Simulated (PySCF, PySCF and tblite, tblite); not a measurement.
# C₈H₃FN₂: telling isomers apart by computed NMR

Can the signals of one isomer of C₈H₃FN₂ be assigned among several candidates?

Programs: PySCF 2.14.0 with density-fitted response routines of our own, and tblite 0.8.0. All values are computed, except where a source is named. Atoms count from 0 throughout.

## 1. The starting structure

14 atoms, charge 0, multiplicity 1; geometry from: MMFF94s geometry. This is the first candidate.

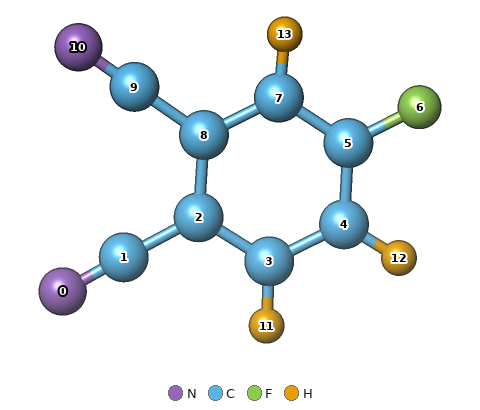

The starting geometry (nitrogen purple, carbon blue, fluorine green, hydrogen amber), atoms numbered.

## 2. GFN2-xTB relaxation, isomer A, conformer 1

What the job is given:

```
{"job": {"xc": "GFN2-xTB", "basis": "xTB", "kind": "relax"}, "charge": 0, "multiplicity": 1}
N      3.230900    -1.416700    -0.650100
C      2.150000    -1.007200    -0.450100
C      0.832700    -0.544400    -0.178900
C     -0.218200    -1.472100    -0.098400
C     -1.525500    -1.059600     0.167500
C     -1.793700     0.296400     0.314200
F     -3.041400     0.703600     0.552600
C     -0.765900     1.246000     0.233000
C      0.548100     0.823200    -0.020800
C      1.569000     1.820200    -0.103500
N      2.388100     2.638900    -0.175400
H     -0.019200    -2.546700    -0.210200
H     -2.341700    -1.774700     0.243500
H     -1.013600     2.292400     0.354400
```

Command:

```
$ OMP_NUM_THREADS=1 python ens_run.py task.json out
```

One launch serves the whole session.

The log of the run:

```text
step      E/eV     max force
  0    -792.88648    3.287
  1    -792.60157   10.438
  2    -792.96479    0.972
  3    -792.97260    1.000
  4    -792.98230    0.818
  5    -792.98974    0.468
  6    -792.99178    0.111
  7    -792.99258    0.101
  8    -792.99357    0.149
  9    -792.99424    0.099
 10    -792.99448    0.040
 11    -792.99459    0.039
 12    -792.99459    0.039
 13    -792.99462    0.073
 14    -792.99476    0.043
 15    -792.99497    0.028
 16    -792.99506    0.030
 17    -792.99535    0.072
 18    -792.99543    0.202
 19    -792.99570    0.041
 20    -792.99585    0.049
 21    -792.99614    0.071
 22    -792.99635    0.055
 23    -792.99648    0.023
 24    -792.99653    0.013
 25    -792.99655    0.012
 26    -792.99656    0.010
 27    -792.99657    0.009
 28    -792.99658    0.009
 29    -792.99659    0.010
 30    -792.99660    0.010
 31    -792.99661    0.007
 32    -792.99662    0.005
 33    -792.99662    0.005
 34    -792.99662    0.006
 35    -792.99662    0.005
 36    -792.99663    0.004
```

Relaxing gained 0.110 eV and moved the atoms by 0.04 Å on average (rms).

## 3. Shieldings, isomer A, conformer 1: PBE0/6-31G*

What the job is given:

```
{"job": {"xc": "PBE0", "basis": "6-31G*", "kind": "nmr", "pop": true}, "charge": 0, "multiplicity": 1}
N      3.195680    -1.343711    -0.641541
C      2.131753    -0.974237    -0.434668
C      0.807556    -0.542791    -0.180079
C     -0.223249    -1.476660    -0.087719
C     -1.517336    -1.061645     0.160155
C     -1.772016     0.293573     0.314887
F     -3.028261     0.693854     0.555046
C     -0.773432     1.246738     0.229744
C      0.528954     0.825781    -0.019853
C      1.572955     1.779261    -0.111940
N      2.407244     2.559849    -0.183922
H      0.000624    -2.525140    -0.212071
H     -2.327989    -1.768752     0.234965
H     -1.003160     2.293407     0.354830
```

The log of the run:

```text
coarse grid: 13760 points
cycle   1  E = -515.3355636510  dE =  2.202e+00  |g| = 7.099e-01  |ddm| = 4.723e+00
cycle   2  E = -514.9231106007  dE =  4.125e-01  |g| = 1.542e+00  |ddm| = 2.345e+00
cycle   3  E = -515.4423133727  dE = -5.192e-01  |g| = 2.057e-01  |ddm| = 1.691e+00
cycle   4  E = -515.4501922807  dE = -7.879e-03  |g| = 8.074e-02  |ddm| = 2.230e-01
cycle   5  E = -515.4515085946  dE = -1.316e-03  |g| = 2.264e-02  |ddm| = 8.903e-02
cycle   6  E = -515.4516357428  dE = -1.271e-04  |g| = 6.212e-03  |ddm| = 2.878e-02
cycle   7  E = -515.4516465454  dE = -1.080e-05  |g| = 1.273e-03  |ddm| = 8.517e-03
cycle   8  E = -515.4516468609  dE = -3.155e-07  |g| = 6.603e-04  |ddm| = 1.817e-03
final grid: 139368 points
cycle   9  E = -515.3718941205  dE = -3.632e-05  |g| = 7.794e-03  |ddm| = 3.576e-02
cycle  10  E = -515.3718854130  dE =  8.708e-06  |g| = 1.074e-02  |ddm| = 1.849e-02
cycle  11  E = -515.3719077976  dE = -2.238e-05  |g| = 1.601e-03  |ddm| = 1.103e-02
cycle  12  E = -515.3719082315  dE = -4.339e-07  |g| = 7.808e-04  |ddm| = 2.169e-03
cycle  13  E = -515.3719083631  dE = -1.316e-07  |g| = 1.111e-04  |ddm| = 7.573e-04
cycle  14  E = -515.3719083645  dE = -1.409e-09  |g| = 7.604e-05  |ddm| = 1.669e-04
cycle  15  E = -515.3719083658  dE = -1.261e-09  |g| = 2.729e-05  |ddm| = 8.792e-05
cycle  16  E = -515.3719083659  dE = -1.456e-10  |g| = 9.415e-06  |ddm| = 3.030e-05
converged SCF energy = -515.3719083659

GIAO shielding tensors (ppm)
atom      isotropic    diamagn.    paramagn.     s11        s22        s33       span
  0 N      -20.837     343.997    -364.834   -161.421   -139.048    237.958    399.379
  1 C       90.063     259.286    -169.222    -16.279     -4.799    291.268    307.547
  2 C       87.049     253.699    -166.650     -0.661     83.615    178.192    178.853
  3 C       64.840     258.276    -193.436    -28.659     42.267    180.914    209.573
  4 C       80.735     259.775    -179.039      4.256     57.154    180.797    176.542
  5 C       36.618     249.961    -213.343    -39.839     44.492    105.202    145.041
  6 F      287.760     471.032    -183.272    199.882    281.631    381.765    181.883
  7 C       78.579     260.333    -181.753      3.431     55.162    177.145    173.714
  8 C       80.318     254.047    -173.728     -9.222     76.614    173.563    182.785
  9 C       90.346     259.134    -168.788    -15.645     -5.158    291.841    307.486
 10 N      -23.407     343.746    -367.153   -158.903   -147.514    236.197    395.100
 11 H       24.566      28.421      -3.854     20.965     24.372     28.361      7.396
 12 H       25.157      27.864      -2.707     21.699     25.725     28.046      6.348
 13 H       25.078      28.730      -3.653     21.387     24.918     28.928      7.541
```

Wall time 52 s (1 thread of Arm Neoverse N1, shared host).

In short: HOMO -8.05 eV, LUMO -2.33 eV; dipole 5.95 D.

The fields below are evaluated on a grid from the run's orbitals.

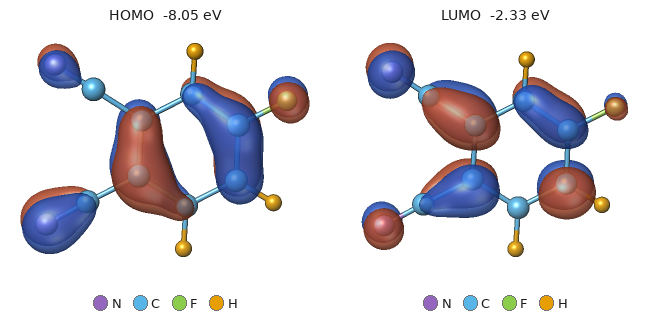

Frontier orbitals at PBE0/6-31G*; each surface holds 70 % of the orbital's density, blue and red mark the sign.

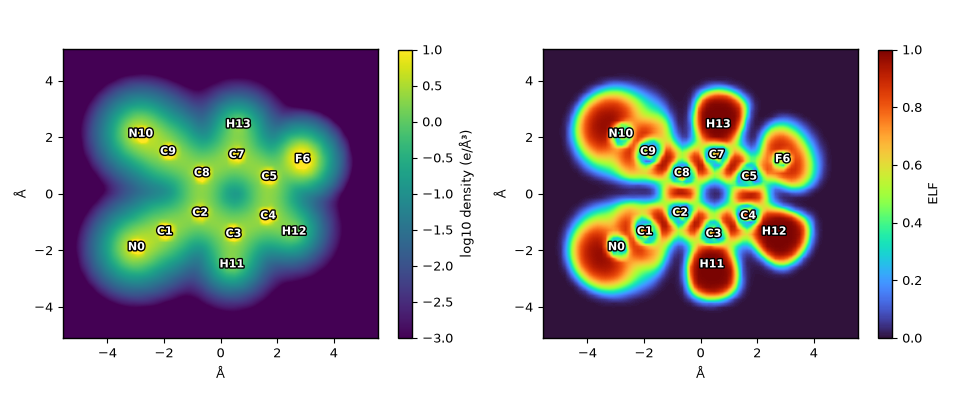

Density (left) and ELF (right) in a plane through or near 14 of the atoms.

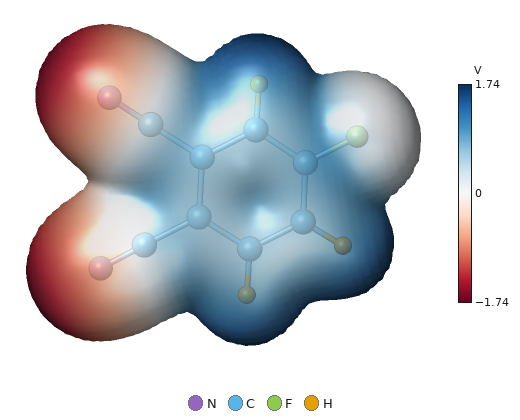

Electrostatic potential on the surface of density 0.002 e/bohr³; red is low, blue high. It runs from -1.62 V near N0 to 1.74 V near H12.

## 4. The ensemble, isomer A: properties at PBE0/6-31G*

What the job is given:

```
{"job": {"study": "conf", "smiles": "N#Cc1ccc(F)cc1C#N", "search": {"seed": 4565, "n_embed": 45, "ff_keep": 10, "window": 2.5, "nmax": 6, "temps": [250, 298.15, 350], "t_ref": 298.15, "order": 0.002}, "level": {"nmr": {"xc": "PBE0", "basis": "6-31G*"}}, "kind": "conf"}, "charge": 0, "multiplicity": 1}
N      3.195680    -1.343711    -0.641541
C      2.131753    -0.974237    -0.434668
C      0.807556    -0.542791    -0.180079
C     -0.223249    -1.476660    -0.087719
C     -1.517336    -1.061645     0.160155
C     -1.772016     0.293573     0.314887
F     -3.028261     0.693854     0.555046
C     -0.773432     1.246738     0.229744
C      0.528954     0.825781    -0.019853
C      1.572955     1.779261    -0.111940
N      2.407244     2.559849    -0.183922
H      0.000624    -2.525140    -0.212071
H     -2.327989    -1.768752     0.234965
H     -1.003160     2.293407     0.354830
```

The log of the run:

```text
conformer  sym    E(xTB)   E(DFT)   G(298.15 K)  weight  dipole/D
    1     Cs      0.000    0.000    0.000   1.0000    5.946

mean shielding (ppm) by class
class atoms           250 K   298.15 K      350 K
  0 N  0            -20.837    -20.837    -20.837
  1 C  1             90.063     90.063     90.063
  2 C  2             87.049     87.049     87.049
  3 C  3              64.84      64.84      64.84
  4 C  4             80.736     80.736     80.736
  5 C  5             36.618     36.618     36.618
  6 F  6             287.76     287.76     287.76
  7 C  7             78.579     78.579     78.579
  8 C  8             80.318     80.318     80.318
  9 C  9             90.346     90.346     90.346
 10 N  10           -23.407    -23.407    -23.407
 11 H  11            24.566     24.566     24.566
 12 H  12            25.157     25.157     25.157
 13 H  13            25.078     25.078     25.078
```

The search (ETKDG and KDG, MMFF94s, GFN2-xTB) embedded 45 structures, kept 1 distinct ones after the force field and 1 after xTB; 1 was carried on (window 2.5 kcal/mol at the search's own energies). Energies: PBE0/6-31G* with D3(BJ).

Conformer by conformer (298 K):

| no. | group | mirror pair | ΔE xTB | ΔE DFT | ΔG | weight (%) | μ (D) | A, B, C (GHz) |
| --- | --- | --- | --- | --- | --- | --- | --- | --- |
| 1 | Cs | no | 0.00 | 0.00 | 0.00 | 100.0 | 5.95 | 1.96, 0.87, 0.60 |

Energies in kcal/mol. ΔG holds xTB vibrations and rotation, symmetry numbers and mirror pairs.

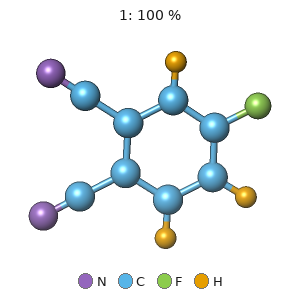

The one conformer.

Shifts against references run at the same level (1H TMS 32.41, 13C TMS 196.4, 15N NH3 261.4, 19F CFCl3 192.5 ppm of shielding), by class of atoms, at 298 K:

| atoms | environment | average |
| --- | --- | --- |
| C5 | aromatic carbon bearing fluorine | 159.8 |
| C3 | aromatic CH | 131.5 |
| C7 | aromatic CH | 117.8 |
| C8 | substituted aromatic carbon | 116.1 |
| C4 | aromatic CH | 115.7 |
| C2 | substituted aromatic carbon | 109.3 |
| C1 | nitrile carbon | 106.3 |
| C9 | nitrile carbon | 106.0 |
| H11 | hydrogen on an aromatic CH | 7.85 |
| H13 | hydrogen on an aromatic CH | 7.33 |
| H12 | hydrogen on an aromatic CH | 7.25 |
| N10 | nitrile nitrogen | 284.8 |
| N0 | nitrile nitrogen | 282.3 |
| F6 | aryl fluorine | -95.2 |

Effective distances for nuclear Overhauser effects, ⟨r⁻⁶⟩^(−1/6) over all pairs of two classes (Å): H11···H12 2.49.

## 5. GFN2-xTB relaxation, isomer B, conformer 1

What the job is given:

```
{"job": {"xc": "GFN2-xTB", "basis": "xTB", "kind": "relax"}, "charge": 0, "multiplicity": 1}
N      3.573700     1.317400    -0.551400
C      2.506400     0.870900    -0.387700
C      1.239500     0.264600    -0.157200
C      1.126600    -1.101100     0.065200
C     -0.125100    -1.693200     0.293300
C     -1.280100    -0.901400     0.261700
C     -1.176200     0.479600     0.026600
C     -2.348700     1.292200     0.012400
N     -3.324600     1.913600    -0.002400
C      0.072200     1.050600    -0.176200
F      0.169800     2.369700    -0.406800
H      2.015700    -1.737100     0.094200
H     -0.207300    -2.760700     0.478000
H     -2.242500    -1.365500     0.428200
```

The log of the run:

```text
step      E/eV     max force
  0    -792.79411    2.867
  1    -792.58289    9.028
  2    -792.85972    0.817
  3    -792.86682    0.797
  4    -792.87097    0.971
  5    -792.87827    0.325
  6    -792.87992    0.125
  7    -792.88041    0.055
  8    -792.88068    0.057
  9    -792.88105    0.056
 10    -792.88119    0.028
 11    -792.88119    0.028
 12    -792.88123    0.053
 13    -792.88128    0.031
 14    -792.88131    0.014
 15    -792.88132    0.009
 16    -792.88133    0.016
 17    -792.88133    0.039
 18    -792.88134    0.011
 19    -792.88135    0.011
 20    -792.88136    0.015
 21    -792.88136    0.008
 22    -792.88137    0.005
 23    -792.88137    0.013
 24    -792.88138    0.017
 25    -792.88138    0.013
 26    -792.88139    0.005
 27    -792.88139    0.008
 28    -792.88140    0.008
 29    -792.88140    0.004
```

Gain 0.087 eV; displacement 0.02 Å root mean square.

## 6. Shieldings, isomer B, conformer 1: PBE0/6-31G*

What the job is given:

```
{"job": {"xc": "PBE0", "basis": "6-31G*", "kind": "nmr", "pop": false}, "charge": 0, "multiplicity": 1}
N      3.540460     1.301620    -0.549491
C      2.503834     0.848415    -0.376473
C      1.230737     0.265125    -0.160482
C      1.118328    -1.106509     0.075137
C     -0.123347    -1.678678     0.285218
C     -1.265639    -0.898912     0.265030
C     -1.176447     0.474744     0.031321
C     -2.348244     1.271073     0.011009
N     -3.305686     1.897997    -0.001599
C      0.076972     1.048828    -0.181069
F      0.173364     2.362330    -0.405942
H      2.013978    -1.708676     0.090425
H     -0.201369    -2.739273     0.465601
H     -2.237619    -1.338556     0.429150
```

The log of the run:

```text
coarse grid: 13760 points
cycle   1  E = -515.3234530437  dE =  2.211e+00  |g| = 7.383e-01  |ddm| = 4.725e+00
cycle   2  E = -514.8502331459  dE =  4.732e-01  |g| = 1.631e+00  |ddm| = 2.382e+00
cycle   3  E = -515.4456538744  dE = -5.954e-01  |g| = 1.588e-01  |ddm| = 1.702e+00
cycle   4  E = -515.4497464853  dE = -4.093e-03  |g| = 8.197e-02  |ddm| = 1.969e-01
cycle   5  E = -515.4510277946  dE = -1.281e-03  |g| = 2.013e-02  |ddm| = 8.979e-02
cycle   6  E = -515.4511320210  dE = -1.042e-04  |g| = 5.279e-03  |ddm| = 2.755e-02
cycle   7  E = -515.4511383707  dE = -6.350e-06  |g| = 1.547e-03  |ddm| = 6.320e-03
final grid: 139368 points
cycle   8  E = -515.3714732418  dE = -3.782e-05  |g| = 6.218e-03  |ddm| = 3.167e-02
cycle   9  E = -515.3714697820  dE =  3.460e-06  |g| = 8.046e-03  |ddm| = 1.549e-02
cycle  10  E = -515.3714824970  dE = -1.272e-05  |g| = 1.622e-03  |ddm| = 9.187e-03
cycle  11  E = -515.3714829350  dE = -4.380e-07  |g| = 7.155e-04  |ddm| = 1.981e-03
cycle  12  E = -515.3714830463  dE = -1.113e-07  |g| = 1.154e-04  |ddm| = 6.712e-04
cycle  13  E = -515.3714830487  dE = -2.477e-09  |g| = 4.554e-05  |ddm| = 1.406e-04
cycle  14  E = -515.3714830492  dE = -4.716e-10  |g| = 1.672e-05  |ddm| = 6.616e-05
converged SCF energy = -515.3714830492

GIAO shielding tensors (ppm)
atom      isotropic    diamagn.    paramagn.     s11        s22        s33       span
  0 N      -22.322     343.186    -365.508   -166.787   -140.329    240.151    406.938
  1 C       92.378     257.865    -165.488    -10.757     -3.997    291.887    302.644
  2 C       95.325     259.564    -164.238     24.985     87.061    173.931    148.946
  3 C       63.282     256.960    -193.679    -30.339     40.931    179.253    209.592
  4 C       77.463     257.218    -179.755    -14.789     56.435    190.742    205.531
  5 C       63.281     256.959    -193.677    -30.341     40.929    179.255    209.596
  6 C       95.327     259.565    -164.238     24.983     87.067    173.931    148.948
  7 C       92.382     257.866    -165.484    -10.750     -3.992    291.887    302.637
  8 N      -22.319     343.187    -365.506   -166.785   -140.326    240.155    406.940
  9 C       33.605     247.586    -213.982    -41.823     32.873    109.764    151.587
 10 F      282.821     469.025    -186.204    188.527    266.146    393.789    205.262
 11 H       24.560      28.213      -3.653     21.175     24.110     28.395      7.221
 12 H       25.073      27.813      -2.740     21.560     26.028     27.632      6.072
 13 H       24.561      28.215      -3.654     21.175     24.111     28.396      7.221
```

Wall time 37 s (1 thread of Arm Neoverse N1, shared host).

Key values: HOMO -8.25 eV, LUMO -2.30 eV; dipole 5.27 D.

## 7. Boltzmann average, isomer B: properties at PBE0/6-31G*

What the job is given:

```
{"job": {"study": "conf", "smiles": "N#Cc1cccc(C#N)c1F", "search": {"seed": 4565, "n_embed": 45, "ff_keep": 10, "window": 2.5, "nmax": 6, "temps": [250, 298.15, 350], "t_ref": 298.15, "order": 0.002}, "level": {"nmr": {"xc": "PBE0", "basis": "6-31G*"}}, "kind": "conf"}, "charge": 0, "multiplicity": 1}
N      3.540460     1.301620    -0.549491
C      2.503834     0.848415    -0.376473
C      1.230737     0.265125    -0.160482
C      1.118328    -1.106509     0.075137
C     -0.123347    -1.678678     0.285218
C     -1.265639    -0.898912     0.265030
C     -1.176447     0.474744     0.031321
C     -2.348244     1.271073     0.011009
N     -3.305686     1.897997    -0.001599
C      0.076972     1.048828    -0.181069
F      0.173364     2.362330    -0.405942
H      2.013978    -1.708676     0.090425
H     -0.201369    -2.739273     0.465601
H     -2.237619    -1.338556     0.429150
```

The log of the run:

```text
conformer  sym    E(xTB)   E(DFT)   G(298.15 K)  weight  dipole/D
    1     C2v     0.000    0.000    0.000   1.0000    5.273

mean shielding (ppm) by class
class atoms           250 K   298.15 K      350 K
  0 N  0,8           -22.32     -22.32     -22.32
  1 C  1,7            92.38      92.38      92.38
  2 C  2,6           95.326     95.326     95.326
  3 C  3,5           63.282     63.282     63.282
  4 C  4             77.463     77.463     77.463
  5 C  9             33.605     33.605     33.605
  6 F  10           282.821    282.821    282.821
  7 H  11,13          24.56      24.56      24.56
  8 H  12            25.073     25.073     25.073
```

The search (ETKDG and KDG, MMFF94s, GFN2-xTB) embedded 45 structures, kept 1 distinct ones after the force field and 1 after xTB; 1 was carried on (window 2.5 kcal/mol at the search's own energies). Energies: PBE0/6-31G* with D3(BJ).

The conformers at 298 K:

| no. | group | mirror pair | ΔE xTB | ΔE DFT | ΔG | weight (%) | μ (D) | A, B, C (GHz) |
| --- | --- | --- | --- | --- | --- | --- | --- | --- |
| 1 | C2v | no | 0.00 | 0.00 | 0.00 | 100.0 | 5.27 | 2.03, 0.91, 0.63 |

Energies in kcal/mol. ΔG holds xTB vibrations and rotation, symmetry numbers and mirror pairs.

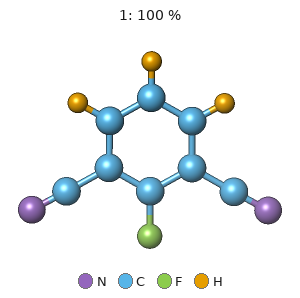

The one conformer.

Shifts against references run at the same level (1H TMS 32.41, 13C TMS 196.4, 15N NH3 261.4, 19F CFCl3 192.5 ppm of shielding), by class of atoms, at 298 K:

| atoms | environment | average |
| --- | --- | --- |
| C9 | aromatic carbon bearing fluorine | 162.8 |
| C3, C5 | aromatic CH | 133.1 |
| C4 | aromatic CH | 118.9 |
| C1, C7 | nitrile carbon | 104.0 |
| C2, C6 | substituted aromatic carbon | 101.1 |
| H11, H13 | hydrogen on an aromatic CH | 7.85 |
| H12 | hydrogen on an aromatic CH | 7.34 |
| N0, N8 | nitrile nitrogen | 283.7 |
| F10 | aryl fluorine | -90.3 |

Effective distances for nuclear Overhauser effects, ⟨r⁻⁶⟩^(−1/6) over all pairs of two classes (Å): H11···H12 2.47.

## 8. GFN2-xTB relaxation, isomer C, conformer 1

What the job is given:

```
{"job": {"xc": "GFN2-xTB", "basis": "xTB", "kind": "relax"}, "charge": 0, "multiplicity": 1}
N      3.633300    -1.346100    -0.076800
C      2.563200    -0.861100    -0.057200
C      1.269700    -0.280400    -0.009100
C      1.118700     1.120000     0.087600
C     -0.154800     1.684000     0.137600
C     -1.285800     0.870000     0.053200
F     -2.490800     1.447300     0.086700
C     -1.149900    -0.508300    -0.048300
C     -2.317200    -1.340500    -0.126900
N     -3.250200    -2.037700    -0.187100
C      0.118000    -1.091400    -0.088500
H      1.993500     1.752000     0.156400
H     -0.280200     2.763800     0.224400
H      0.231800    -2.172200    -0.174100
```

The log of the run:

```text
step      E/eV     max force
  0    -792.83007    3.471
  1    -792.44091   11.446
  2    -792.93021    1.163
  3    -792.94001    0.804
  4    -792.94461    1.390
  5    -792.95415    0.568
  6    -792.95647    0.182
  7    -792.95732    0.079
  8    -792.95774    0.097
  9    -792.95818    0.070
 10    -792.95833    0.034
 11    -792.95833    0.034
 12    -792.95836    0.066
 13    -792.95845    0.023
 14    -792.95848    0.018
 15    -792.95850    0.012
 16    -792.95852    0.013
 17    -792.95853    0.019
 18    -792.95853    0.030
 19    -792.95854    0.006
 20    -792.95854    0.005
 21    -792.95855    0.004
 22    -792.95855    0.004
 23    -792.95855    0.005
 24    -792.95855    0.005
 25    -792.95856    0.006
 26    -792.95856    0.005
 27    -792.95856    0.003
```

The energy fell by 0.128 eV, and the atoms moved 0.02 Å (root mean square).

(Part 1 of 3 ends here.)
